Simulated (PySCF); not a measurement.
# AlBr⁺ under other conditions

How does AlBr⁺ answer to another spin, charge, distance or environment?

Program: PySCF 2.14.0. Level of theory: each script names its method and basis. These are calculated values, not measurements.

**1. Where the work starts**

AlBr⁺: 2 atoms, charge 1, spin multiplicity 2.

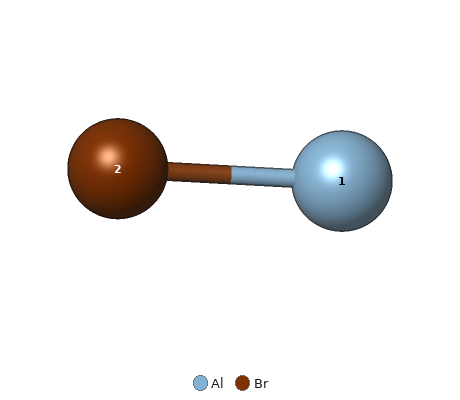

The starting geometry (aluminium light blue, bromine brown); atoms are numbered from 1 in the order of the file.

**2. Base script**

input.py reads:

```python
from pyscf import gto, scf, mp

mol = gto.M(
    atom='Al 0 0 0; Br 0 0 2.41',
    basis='cc-pvdz',
    charge=1,
    spin=1,
    verbose=4,
)
mf = scf.UHF(mol)
mf.kernel()
mp.MP2(mf, frozen=14).kernel()
mf.dip_moment()
print('orbital energies (hartree):', [e[max(0, n-3):n+3].round(4) for e, n in zip(mf.mo_energy, mol.nelec)])
```

Started as:

```sh
$ python input.py
```

Its log is not repeated here.

It gives: E(SCF) = -2814.058453 Eh, 12 cycles, E(MP2) − E(SCF) = -0.14906 Eh, ⟨S²⟩ = 0.780.

The bond length is a typed value, not an optimised one. The dipole of an ion depends on the origin.

**3. Electric field 0.001 a.u.**

Variant 1 changes electric field: none → 0.001 a.u.

input.py: that of step 2 with these lines changed.

```diff
@@ -10,2 +10,7 @@
 mf = scf.UHF(mol)
+field = 0.001  # electric field along z, atomic units
+h = mf.get_hcore() + field*mol.intor('int1e_r')[2]
+mf.get_hcore = lambda *args: h
+e_nuc = mol.energy_nuc() - field*mol.atom_charges() @ mol.atom_coords()[:, 2]
+mf.energy_nuc = lambda *args: e_nuc
 mf.kernel()
```

Started as:

```sh
$ python input.py
```

What it wrote:

```text
PySCF version 2.14.0

[INPUT] verbose = 4
[INPUT] num. atoms = 2
[INPUT] num. electrons = 47
[INPUT] charge = 1
[INPUT] spin (= nelec alpha-beta = 2S) = 1
[INPUT] symmetry False subgroup None
[INPUT] Mole.unit = angstrom
[INPUT] Symbol           X                Y                Z      unit          X                Y                Z       unit  Magmom
[INPUT]  1 Al     0.000000000000   0.000000000000   0.000000000000 AA    0.000000000000   0.000000000000   0.000000000000 Bohr   0.0
[INPUT]  2 Br     0.000000000000   0.000000000000   2.410000000000 AA    0.000000000000   0.000000000000   4.554239960202 Bohr   0.0

nuclear repulsion = 99.9069008168465
number of shells = 11
number of NR pGTOs = 118
number of NR cGTOs = 45
basis = cc-pvdz
ecp = {}

******** <class 'pyscf.scf.uhf.UHF'> ********
method = UHF
initial guess = minao
damping factor = 0
level_shift factor = 0
DIIS = <class 'pyscf.scf.diis.CDIIS'>
diis_start_cycle = 1
diis_space = 8
diis_damp = 0
SCF conv_tol = 1e-09
SCF conv_tol_grad = None
SCF max_cycles = 50
direct_scf = True
direct_scf_tol = 1e-13
number electrons alpha = 24  beta = 23
Set gradient conv threshold to 3.16228e-05
init E= -2813.19033998815
[... the frontier-level lines of each cycle are left out ...]

cycle= 1 E= -2814.00028797042  delta_E= -0.81  |g|= 0.204  |ddm|= 0.787
cycle= 2 E= -2814.04766536918  delta_E= -0.0474  |g|= 0.101  |ddm|= 0.506
cycle= 3 E= -2814.05609416664  delta_E= -0.00843  |g|= 0.029  |ddm|= 0.114
cycle= 4 E= -2814.0579560958  delta_E= -0.00186  |g|= 0.0113  |ddm|= 0.0744
cycle= 5 E= -2814.0583230359  delta_E= -0.000367  |g|= 0.00366  |ddm|= 0.0329
cycle= 6 E= -2814.05836480365  delta_E= -4.18e-05  |g|= 0.001  |ddm|= 0.0119
cycle= 7 E= -2814.05836824763  delta_E= -3.44e-06  |g|= 0.000476  |ddm|= 0.00298
cycle= 8 E= -2814.05836925754  delta_E= -1.01e-06  |g|= 0.000238  |ddm|= 0.00167
cycle= 9 E= -2814.0583696079  delta_E= -3.5e-07  |g|= 9.75e-05  |ddm|= 0.00141
cycle= 10 E= -2814.05836966854  delta_E= -6.06e-08  |g|= 4.55e-05  |ddm|= 0.000571
cycle= 11 E= -2814.05836968224  delta_E= -1.37e-08  |g|= 9.08e-06  |ddm|= 0.000308
cycle= 12 E= -2814.05836968257  delta_E= -3.3e-10  |g|= 1.96e-06  |ddm|= 5.39e-05
Extra cycle  E= -2814.05836968258  delta_E= -7.28e-12  |g|= 8.16e-07  |ddm|= 3.41e-06
converged SCF energy = -2814.05836968258  <S^2> = 0.78094245  2S+1 = 2.0307067

******** <class 'pyscf.mp.ump2.UMP2'> ********
nocc = (np.int64(10), np.int64(9)), nmo = (31, 31)
frozen orbitals 14
E(UMP2) = -2814.20756219398  E_corr = -0.149192511402869
E(SCS-UMP2) = -2814.20104073247  E_corr = -0.142671049894085
E_corr(same-spin) = -0.041953804372336
E_corr(oppo-spin) = -0.107238707030533

WARN: System has nonzero charge 1; the dipole moment is origin-dependent.
Location of origin: [0. 0. 0.]

Dipole moment(X, Y, Z, Debye):  0.00000, -0.00000, -0.12868
orbital energies (hartree): [array([-0.6297, -0.627 , -0.627 , -0.2048, -0.2048, -0.1147]), array([-0.6876, -0.6197, -0.6197, -0.2859, -0.1697, -0.1697])]
```

Wall time 0.77 s (1 thread, shared host).

Outcome: E(SCF) = -2814.058370 Eh, 12 cycles, E(MP2) − E(SCF) = -0.14919 Eh, ⟨S²⟩ = 0.781.

**4. Charge +0 (triplet)**

Variant 2 changes charge: 1 → 0; spin (2S): 1 → 2.

input.py: that of step 2 with these lines changed.

```diff
@@ -5,4 +5,4 @@
     basis='cc-pvdz',
-    charge=1,
-    spin=1,
+    charge=0,
+    spin=2,
     verbose=4,
```

Started as:

```sh
$ python input.py
```

What it wrote:

```text
PySCF version 2.14.0

[INPUT] verbose = 4
[INPUT] num. atoms = 2
[INPUT] num. electrons = 48
[INPUT] charge = 0
[INPUT] spin (= nelec alpha-beta = 2S) = 2
[INPUT] symmetry False subgroup None
[INPUT] Mole.unit = angstrom
[INPUT] Symbol           X                Y                Z      unit          X                Y                Z       unit  Magmom
[INPUT]  1 Al     0.000000000000   0.000000000000   0.000000000000 AA    0.000000000000   0.000000000000   0.000000000000 Bohr   0.0
[INPUT]  2 Br     0.000000000000   0.000000000000   2.410000000000 AA    0.000000000000   0.000000000000   4.554239960202 Bohr   0.0

nuclear repulsion = 99.9069008168465
number of shells = 11
number of NR pGTOs = 118
number of NR cGTOs = 45
basis = cc-pvdz
ecp = {}

******** <class 'pyscf.scf.uhf.UHF'> ********
method = UHF
initial guess = minao
damping factor = 0
level_shift factor = 0
DIIS = <class 'pyscf.scf.diis.CDIIS'>
diis_start_cycle = 1
diis_space = 8
diis_damp = 0
SCF conv_tol = 1e-09
SCF conv_tol_grad = None
SCF max_cycles = 50
direct_scf = True
direct_scf_tol = 1e-13
number electrons alpha = 25  beta = 23
Set gradient conv threshold to 3.16228e-05
init E= -2813.19023582564

[... the frontier-level lines of each cycle are left out ...]

cycle= 1 E= -2814.24137926136  delta_E= -1.05  |g|= 0.161  |ddm|= 1.08
cycle= 2 E= -2814.27720621436  delta_E= -0.0358  |g|= 0.0711  |ddm|= 0.407
cycle= 3 E= -2814.28412433153  delta_E= -0.00692  |g|= 0.0316  |ddm|= 0.11
cycle= 4 E= -2814.28712233289  delta_E= -0.003  |g|= 0.012  |ddm|= 0.107
cycle= 5 E= -2814.2876653609  delta_E= -0.000543  |g|= 0.00665  |ddm|= 0.038
cycle= 6 E= -2814.28785786613  delta_E= -0.000193  |g|= 0.0033  |ddm|= 0.0236
cycle= 7 E= -2814.28791245089  delta_E= -5.46e-05  |g|= 0.00105  |ddm|= 0.0168
cycle= 8 E= -2814.28791654874  delta_E= -4.1e-06  |g|= 0.000263  |ddm|= 0.0049
cycle= 9 E= -2814.28791673679  delta_E= -1.88e-07  |g|= 5.38e-05  |ddm|= 0.00092
cycle= 10 E= -2814.28791674448  delta_E= -7.69e-09  |g|= 1.73e-05  |ddm|= 0.000157
cycle= 11 E= -2814.28791674524  delta_E= -7.58e-10  |g|= 5.79e-06  |ddm|= 5.67e-05
Extra cycle  E= -2814.28791674529  delta_E= -5e-11  |g|= 2.9e-06  |ddm|= 9.07e-06
converged SCF energy = -2814.28791674529  <S^2> = 2.0052637  2S+1 = 3.0035071

******** <class 'pyscf.mp.ump2.UMP2'> ********
nocc = (np.int64(11), np.int64(9)), nmo = (31, 31)
frozen orbitals 14
E(UMP2) = -2814.43778960971  E_corr = -0.149872864416975
E(SCS-UMP2) = -2814.42860353841  E_corr = -0.140686793125664
E_corr(same-spin) = -0.0451853586631234
E_corr(oppo-spin) = -0.104687505753852
Dipole moment(X, Y, Z, Debye): -0.00000,  0.00000, -2.88842
orbital energies (hartree): [array([-0.4139, -0.4079, -0.2512, -0.0005,  0.0828,  0.237 ]), array([-0.467 , -0.4112, -0.4055, -0.0376,  0.054 ,  0.0871])]
```

It took 0.76 s on 1 thread, shared host.

Result: E(SCF) = -2814.287917 Eh (-6.2440 eV from the base), 11 cycles, E(MP2) − E(SCF) = -0.14987 Eh, ⟨S²⟩ = 2.005, μ = 2.89 D (of the SCF density).

**5. Bond 3.615 Å**

Variant 3 changes bond length: 2.41 Å → 3.615 Å.

input.py: that of step 2 with these lines changed.

```diff
@@ -3,3 +3,3 @@
 mol = gto.M(
-    atom='Al 0 0 0; Br 0 0 2.41',
+    atom='Al 0 0 0; Br 0 0 3.615',
     basis='cc-pvdz',
```

Started as:

```sh
$ python input.py
```

What it wrote:

```text
PySCF version 2.14.0

[INPUT] verbose = 4
[INPUT] num. atoms = 2
[INPUT] num. electrons = 47
[INPUT] charge = 1
[INPUT] spin (= nelec alpha-beta = 2S) = 1
[INPUT] symmetry False subgroup None
[INPUT] Mole.unit = angstrom
[INPUT] Symbol           X                Y                Z      unit          X                Y                Z       unit  Magmom
[INPUT]  1 Al     0.000000000000   0.000000000000   0.000000000000 AA    0.000000000000   0.000000000000   0.000000000000 Bohr   0.0
[INPUT]  2 Br     0.000000000000   0.000000000000   3.615000000000 AA    0.000000000000   0.000000000000   6.831359940303 Bohr   0.0

nuclear repulsion = 66.6046005445643
number of shells = 11
number of NR pGTOs = 118
number of NR cGTOs = 45
basis = cc-pvdz
ecp = {}

******** <class 'pyscf.scf.uhf.UHF'> ********
method = UHF
initial guess = minao
damping factor = 0
level_shift factor = 0
DIIS = <class 'pyscf.scf.diis.CDIIS'>
diis_start_cycle = 1
diis_space = 8
diis_damp = 0
SCF conv_tol = 1e-09
SCF conv_tol_grad = None
SCF max_cycles = 50
direct_scf = True
direct_scf_tol = 1e-13
number electrons alpha = 24  beta = 23
Set gradient conv threshold to 3.16228e-05
init E= -2812.8995267118
[... the frontier-level lines of each cycle are left out ...]

cycle= 1 E= -2813.85396974225  delta_E= -0.954  |g|= 0.232  |ddm|= 0.68
cycle= 2 E= -2813.98689259386  delta_E= -0.133  |g|= 0.182  |ddm|= 0.684
cycle= 3 E= -2814.01952994053  delta_E= -0.0326  |g|= 0.073  |ddm|= 0.195
cycle= 4 E= -2814.03225849275  delta_E= -0.0127  |g|= 0.0176  |ddm|= 0.168
cycle= 5 E= -2814.0330548883  delta_E= -0.000796  |g|= 0.00439  |ddm|= 0.049
cycle= 6 E= -2814.03311055066  delta_E= -5.57e-05  |g|= 0.00189  |ddm|= 0.0157
cycle= 7 E= -2814.03312521683  delta_E= -1.47e-05  |g|= 0.00129  |ddm|= 0.00567
cycle= 8 E= -2814.03313938568  delta_E= -1.42e-05  |g|= 0.000826  |ddm|= 0.007
cycle= 9 E= -2814.03314750873  delta_E= -8.12e-06  |g|= 0.000437  |ddm|= 0.0069
cycle= 10 E= -2814.0331498293  delta_E= -2.32e-06  |g|= 0.000167  |ddm|= 0.00474
cycle= 11 E= -2814.03315000756  delta_E= -1.78e-07  |g|= 3.82e-05  |ddm|= 0.00142
cycle= 12 E= -2814.03315001118  delta_E= -3.62e-09  |g|= 8.67e-06  |ddm|= 0.000171
cycle= 13 E= -2814.03315001133  delta_E= -1.43e-10  |g|= 1.82e-06  |ddm|= 2.09e-05
Extra cycle  E= -2814.03315001133  delta_E= -2.27e-12  |g|= 8.55e-07  |ddm|= 3.57e-06
converged SCF energy = -2814.03315001133  <S^2> = 0.76013613  2S+1 = 2.0101106

******** <class 'pyscf.mp.ump2.UMP2'> ********
nocc = (np.int64(10), np.int64(9)), nmo = (31, 31)
frozen orbitals 14
E(UMP2) = -2814.16501055892  E_corr = -0.13186054758788
E(SCS-UMP2) = -2814.16527064945  E_corr = -0.132120638121914
E_corr(same-spin) = -0.0301292526733181
E_corr(oppo-spin) = -0.101731294914562

WARN: System has nonzero charge 1; the dipole moment is origin-dependent.
Location of origin: [0. 0. 0.]

Dipole moment(X, Y, Z, Debye): -0.00000,  0.00000,  0.76144
orbital energies (hartree): [array([-0.6371, -0.5971, -0.5971, -0.1938, -0.1938, -0.1851]), array([-0.6515, -0.5754, -0.5754, -0.2314, -0.1928, -0.1928])]
```

Wall time 0.87 s (1 thread, shared host).

Result: E(SCF) = -2814.033150 Eh (+0.6885 eV from the base), 13 cycles, E(MP2) − E(SCF) = -0.13186 Eh, ⟨S²⟩ = 0.760.

**6. Charge +2 (singlet)**

Variant 4 changes charge: 1 → 2; spin (2S): 1 → 0.

input.py: that of step 2 with these lines changed.

```diff
@@ -5,4 +5,4 @@
     basis='cc-pvdz',
-    charge=1,
-    spin=1,
+    charge=2,
+    spin=0,
     verbose=4,
```

Started as:

```sh
$ python input.py
```

What it wrote:

```text
PySCF version 2.14.0

[INPUT] verbose = 4
[INPUT] num. atoms = 2
[INPUT] num. electrons = 46
[INPUT] charge = 2
[INPUT] spin (= nelec alpha-beta = 2S) = 0
[INPUT] symmetry False subgroup None
[INPUT] Mole.unit = angstrom
[INPUT] Symbol           X                Y                Z      unit          X                Y                Z       unit  Magmom
[INPUT]  1 Al     0.000000000000   0.000000000000   0.000000000000 AA    0.000000000000   0.000000000000   0.000000000000 Bohr   0.0
[INPUT]  2 Br     0.000000000000   0.000000000000   2.410000000000 AA    0.000000000000   0.000000000000   4.554239960202 Bohr   0.0

nuclear repulsion = 99.9069008168465
number of shells = 11
number of NR pGTOs = 118
number of NR cGTOs = 45
basis = cc-pvdz
ecp = {}

******** <class 'pyscf.scf.uhf.UHF'> ********
method = UHF
initial guess = minao
damping factor = 0
level_shift factor = 0
DIIS = <class 'pyscf.scf.diis.CDIIS'>
diis_start_cycle = 1
diis_space = 8
diis_damp = 0
SCF conv_tol = 1e-09
SCF conv_tol_grad = None
SCF max_cycles = 50
direct_scf = True
direct_scf_tol = 1e-13
number electrons alpha = 23  beta = 23
Set gradient conv threshold to 3.16228e-05
init E= -2813.14835859516
[... the frontier-level lines of each cycle are left out ...]
cycle= 1 E= -2813.36584203337  delta_E= -0.217  |g|= 0.254  |ddm|= 0.898
cycle= 2 E= -2813.43001922996  delta_E= -0.0642  |g|= 0.145  |ddm|= 0.584
cycle= 3 E= -2813.44514449187  delta_E= -0.0151  |g|= 0.0271  |ddm|= 0.157
cycle= 4 E= -2813.44610369255  delta_E= -0.000959  |g|= 0.0105  |ddm|= 0.0465
cycle= 5 E= -2813.44632771956  delta_E= -0.000224  |g|= 0.00385  |ddm|= 0.0216
cycle= 6 E= -2813.44638945738  delta_E= -6.17e-05  |g|= 0.0012  |ddm|= 0.014
cycle= 7 E= -2813.44639557032  delta_E= -6.11e-06  |g|= 0.00028  |ddm|= 0.00529
cycle= 8 E= -2813.4463959862  delta_E= -4.16e-07  |g|= 0.000253  |ddm|= 0.000965
cycle= 9 E= -2813.4463956849  delta_E= 3.01e-07  |g|= 0.000228  |ddm|= 0.000681
cycle= 10 E= -2813.44639445277  delta_E= 1.23e-06  |g|= 3.6e-05  |ddm|= 0.00542
cycle= 11 E= -2813.44639444518  delta_E= 7.59e-09  |g|= 1.46e-05  |ddm|= 0.000458
cycle= 12 E= -2813.44639444558  delta_E= -3.96e-10  |g|= 5.88e-06  |ddm|= 7.81e-05
Extra cycle  E= -2813.44639444564  delta_E= -6.73e-11  |g|= 3.69e-06  |ddm|= 9.41e-06
converged SCF energy = -2813.44639444564  <S^2> = 1.3890116e-09  2S+1 = 1

******** <class 'pyscf.mp.ump2.UMP2'> ********
nocc = (np.int64(9), np.int64(9)), nmo = (31, 31)
frozen orbitals 14
E(UMP2) = -2813.59870948594  E_corr = -0.152315040295507
E(SCS-UMP2) = -2813.59490783127  E_corr = -0.148513385622591
E_corr(same-spin) = -0.0395361493061741
E_corr(oppo-spin) = -0.112778890989333

WARN: System has nonzero charge 2; the dipole moment is origin-dependent.
Location of origin: [0. 0. 0.]

Dipole moment(X, Y, Z, Debye): -0.00000, -0.00000,  3.01303
orbital energies (hartree): [array([-0.9558, -0.8723, -0.8723, -0.5912, -0.422 , -0.422 ]), array([-0.9558, -0.8723, -0.8723, -0.5912, -0.422 , -0.422 ])]
```

It took 0.76 s on 1 thread, shared host.

This run: E(SCF) = -2813.446394 Eh (+16.6550 eV from the base), 12 cycles, E(MP2) − E(SCF) = -0.15232 Eh.

**7. Side by side**

| run | E(SCF) (hartree) | from base (eV) | cycles | gap, α spin (eV) | SCF dipole (D) | after the SCF |
| --- | --- | --- | --- | --- | --- | --- |
| base | -2814.058453 | 0 | 12 | 11.53 | n/a | MP2 correlation -4.056 eV, core frozen |
| electric field 0.001 a.u. | -2814.058370 | not comparable | 12 | 11.49 | n/a | MP2 correlation -4.060 eV, core frozen |
| charge +0 (triplet) | -2814.287917 | -6.2440 | 11 | 6.82 | 2.89 | MP2 correlation -4.078 eV, core frozen |
| bond 3.615 Å | -2814.033150 | +0.6885 | 13 | 10.97 | n/a | MP2 correlation -3.588 eV, core frozen |
| charge +2 (singlet) | -2813.446394 | +16.6550 | 12 | 7.65 | n/a | MP2 correlation -4.145 eV, core frozen |

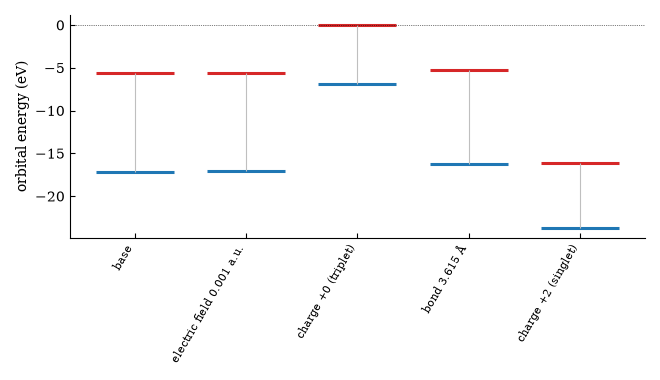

Frontier levels by run: filled blue, empty red. Open-shell runs show the α spin alone.

At the SCF level, adding an electron (to the triplet) releases 6.24 eV at fixed geometry. At the SCF level, going to the singlet with one electron fewer costs 16.65 eV at fixed geometry.
